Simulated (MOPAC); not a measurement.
**PM6-D3H4 run of MgBrCl (SMILES [Cl][Mg][Br])**

What is the adiabatic ionisation energy of MgBrCl at PM6-D3H4? 

Program for the calculation: MOPAC 23.2.5.

5 further runs of the same task are left out: 5 set aside as unsound or not needed.

## 1. Starting point

The species is MgBrCl (3 atoms), meant as a singlet with charge 0. SMILES: `[Cl][Mg][Br]`. All atoms were displaced at random from a relaxed shape. The run starts from this shape.

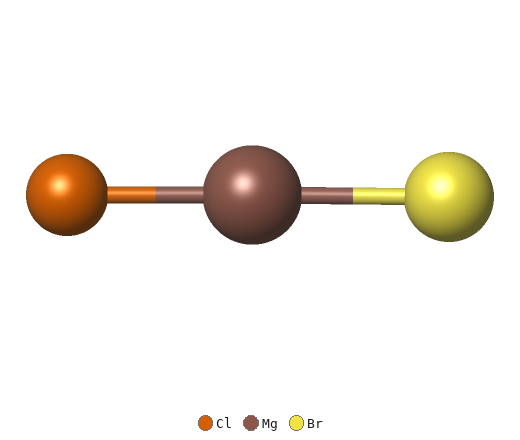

The structure, seen from a chosen angle (chlorine orange, magnesium brown, bromine yellow).

## 2. A geometry optimisation at PM6-D3H4

Input file mol.mop:

```
EF DISP PRECISE SINGLET CYCLES=300 BONDS GNORM=0.05 PM6-D3H4 AUX(PRECISION=6) T=10M THREADS=1
BrClMg, PM6-D3H4

Cl 0.868655 1 1.908488 1 0.676677 1
Mg 0.013116 1 0.007613 1 0.020918 1
Br -0.888090 1 -2.005740 1 -0.697098 1
```

The run is started by

```sh
$ mopac mol.mop
```

mol.out:

```text
MOPAC v23.2.5
PM6-D3H4 CALCULATION RESULTS
[...]
 *  GNORM      - EXIT WHEN GRADIENT NORM DROPS BELOW 0.050
[...]
           Empirical Formula: Cl Mg Br  =     3 atoms
      MOLECULAR POINT GROUP   :   C2v
[...]
 CYCLE:     1 TIME:   0.004 TIME LEFT: 10.00M  GRAD.:     3.886 HEAT: -80.38750
[...]
 CYCLE:     8 TIME:   0.000 TIME LEFT: 10.00M  GRAD.:     0.026 HEAT: -80.40608
[...]
     SCF FIELD WAS ACHIEVED
[...]
                              SUM =        -80.40608 KCAL/MOL = FINAL HEAT OF FORMATION
          TOTAL ENERGY            =       -509.31791 EV
          ELECTRONIC ENERGY       =       -800.03793 EV
          CORE-CORE REPULSION     =        290.72001 EV
          COSMO AREA              =        112.96 SQUARE ANGSTROMS
          COSMO VOLUME            =         95.25 CUBIC ANGSTROMS
          GRADIENT NORM           =          0.02585          =       0.01492 PER ATOM
          IONIZATION POTENTIAL    =         10.966873 EV
          HOMO LUMO ENERGIES (EV) =        -10.967 -1.135
          NO. OF FILLED LEVELS    =          8
          MOLECULAR WEIGHT        =        139.6620         POINT GROUP:  C*v
[...]
                             CARTESIAN COORDINATES
   1   Cl        0.870834695     1.915118069     0.682770300
   2   Mg        0.015423613     0.008588551     0.012412778
   3   Br       -0.890814606    -2.010694356    -0.696465949
           Empirical Formula: Cl Mg Br  =     3 atoms
      MOLECULAR POINT GROUP   :   C*v
[...]
              NET ATOMIC CHARGES AND DIPOLE CONTRIBUTIONS
  ATOM NO.   TYPE          CHARGE      No. of ELECS.   s-Pop       p-Pop       d-Pop
    1         Cl          -0.457829        7.4578     1.99620     5.46088     0.00075
    2         Mg           0.807491        1.1925     0.85111     0.34140
    3         Br          -0.349661        7.3497     1.97877     5.36959     0.00131
 DIPOLE           X         Y         Z       TOTAL
 POINT-CHG.    -0.359    -0.801    -0.284     0.923
 HYBRID        -0.007    -0.016    -0.006     0.018
 SUM           -0.366    -0.817    -0.289     0.941
[...]
 * JOB ENDED NORMALLY *
[...]
```

Wall time 0.06 s (1 thread of Intel Xeon 6975P-C (Granite Rapids), shared host).

The path in brief:

```
step  energy from the first frame kept (eV)  largest force (eV/Å)
   0                                 0.0000                0.1371
   1                                -0.0005                0.0892
   2                                -0.0008                0.0105
   3                                -0.0008                0.0051
   4                                -0.0008                0.0042
   5                                -0.0008                0.0071
   6                                -0.0008                0.0048
   7                                -0.0008                0.0009
```

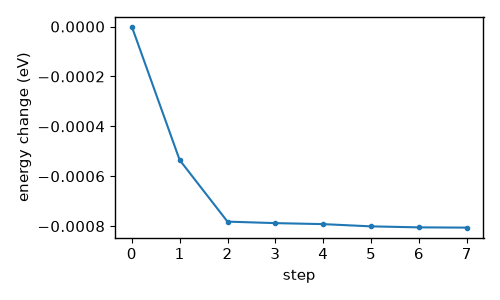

Energy along the run.

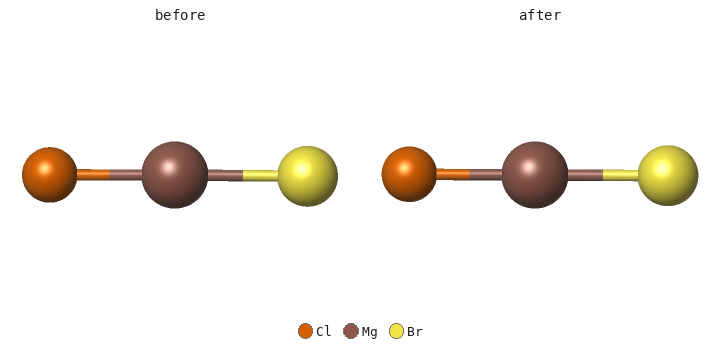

Before and after, at one scale.

After the run. Bond lengths: Cl1–Mg2 2.195 Å, Mg2–Br3 2.324 Å. Angles: Cl1–Mg2–Br3 180.0°.

## 3. The doublet cation: a structure relaxation at PM6-D3H4

Input file calc.mop:

```
CHARGE=1 DOUBLET CYCLES=300 DISP UHF GNORM=0.05 PM6-D3H4 AUX(PRECISION=9) THREADS=1
job BrClMg

Cl     0.870835 1     1.915118 1     0.682770 1
Mg     0.015424 1     0.008589 1     0.012413 1
Br    -0.890815 1    -2.010694 1    -0.696466 1
```

The run is started by

```sh
$ mopac calc.mop
```

calc.out:

```text
MOPAC v23.2.5
PM6-D3H4 CALCULATION RESULTS
[...]
 *  GNORM      - EXIT WHEN GRADIENT NORM DROPS BELOW 0.050
[...]
           Empirical Formula: Cl Mg Br  =     3 atoms
      MOLECULAR POINT GROUP   :   C*v
[...]
 CYCLE:     1 TIME:   0.008 TIME LEFT:  2.00D  GRAD.:    59.172 HEAT:  159.3443
[...]
 CYCLE:    17 TIME:   0.004 TIME LEFT:  2.00D  GRAD.:     0.046 HEAT:  156.6679
[...]
     SCF FIELD WAS ACHIEVED
[...]
                              SUM =        156.66791 KCAL/MOL = FINAL HEAT OF FORMATION
          TOTAL ENERGY            =       -499.03800 EV
          ELECTRONIC ENERGY       =       -784.43191 EV
          CORE-CORE REPULSION     =        285.39391 EV
          COSMO AREA              =        114.25 SQUARE ANGSTROMS
          COSMO VOLUME            =         96.38 CUBIC ANGSTROMS
          GRADIENT NORM           =          0.04617          =       0.02666 PER ATOM
          IONIZATION POTENTIAL    =         15.013669 EV
          ALPHA SOMO LUMO (EV)    =        -15.014 -6.658
          BETA  SOMO LUMO (EV)    =        -15.020 -9.571
          NO. OF ALPHA ELECTRONS  =          8
          NO. OF BETA  ELECTRONS  =          7
          MOLECULAR WEIGHT        =        139.6620         POINT GROUP:  C*v
[...]
                             CARTESIAN COORDINATES
   1   Cl        0.885953251     1.949274749     0.695756555
   2   Mg        0.049123517     0.083303636     0.037848617
   3   Br       -0.919471387    -2.074652790    -0.719144725
           Empirical Formula: Cl Mg Br  =     3 atoms
      MOLECULAR POINT GROUP   :   C*v
[...]
              NET ATOMIC CHARGES AND DIPOLE CONTRIBUTIONS
  ATOM NO.   TYPE          CHARGE      No. of ELECS.   s-Pop       p-Pop       d-Pop
    1         Cl          -0.304931        7.3049     1.99612     5.30774     0.00107
    2         Mg           0.969030        1.0310     0.77121     0.25976
    3         Br           0.335901        6.6641     1.97824     4.68415     0.00170
 DIPOLE           X         Y         Z       TOTAL
 POINT-CHG.    -1.147    -2.560    -0.907     2.948
 HYBRID        -0.343    -0.764    -0.270     0.880
 SUM           -1.490    -3.324    -1.177     3.828
[...]
                    (S**2)  =    0.752916
[...]
 * JOB ENDED NORMALLY *
[...]
```

Run time: 0.12 s. Hardware: 1 thread of Intel Xeon 6975P-C (Granite Rapids), shared host.

Steps, from the record of the run:

```
step  energy from the first frame kept (eV)  largest force (eV/Å)
   0                                 0.0000                2.0548
   1                                -0.0502                1.5981
   2                                -0.1109                0.2239
   3                                -0.1146                0.1210
   4                                -0.1158                0.0280
   5                                -0.1158                0.0129
   6                                -0.1158                0.0094
   7                                -0.1159                0.0149
   8                                -0.1157                0.1033
   9                                -0.1160                0.0054
  10                                -0.1160                0.0072
  11                                -0.1160                0.0364
  12                                -0.1159                0.0081
  13                                -0.1158                0.0988
  14                                -0.1160                0.0056
  15                                -0.1161                0.0083
  16                                -0.1161                0.0016
```

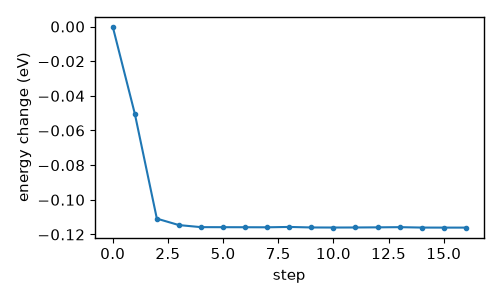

Energy along the run.

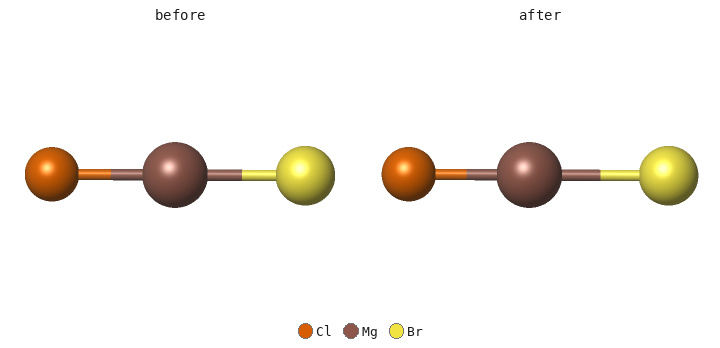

Before and after, at one scale.

After the run. Bond lengths: Cl1–Mg2 2.148 Å, Mg2–Br3 2.484 Å. Angles: Cl1–Mg2–Br3 179.9°.

## 4. Outcome

Level: PM6-D3H4.

| quantity | value |
| --- | --- |
| run 1, PM6-D3H4: total energy at the end | -18.71709 Eh |
| run 1, PM6-D3H4: dipole moment | 0.94 D |
| run 1, PM6-D3H4: HOMO energy | -10.97 eV |
| run 1, PM6-D3H4: LUMO energy | -1.14 eV |
| run 1, PM6-D3H4: HOMO–LUMO gap | 9.83 eV |
| run 1, PM6-D3H4: dispersion energy | -0.64 kJ/mol |
| run 1, PM6-D3H4: heat of formation | -80.4 kcal/mol |
| doublet cation: total energy at the end | -18.33931 Eh |
| doublet cation: HOMO energy (over α and β) | -15.01 eV |
| doublet cation: LUMO energy (over α and β) | -9.57 eV |
| doublet cation: dispersion energy | -0.59 kJ/mol |
| doublet cation: heat of formation | 156.7 kcal/mol |
| doublet cation: ⟨S²⟩ | 0.753 |
| adiabatic ionisation energy (to the doublet cation, no zero-point term) | 10.281 eV |

What this shows: The adiabatic ionisation energy (to the doublet cation, no zero-point term) is 10.28 eV (237 kcal/mol). The optimisation (run 1, PM6-D3H4) took 7 steps and changed the energy by -0.001 eV. The optimisation (doublet cation) took 16 steps and changed the energy by -0.116 eV.
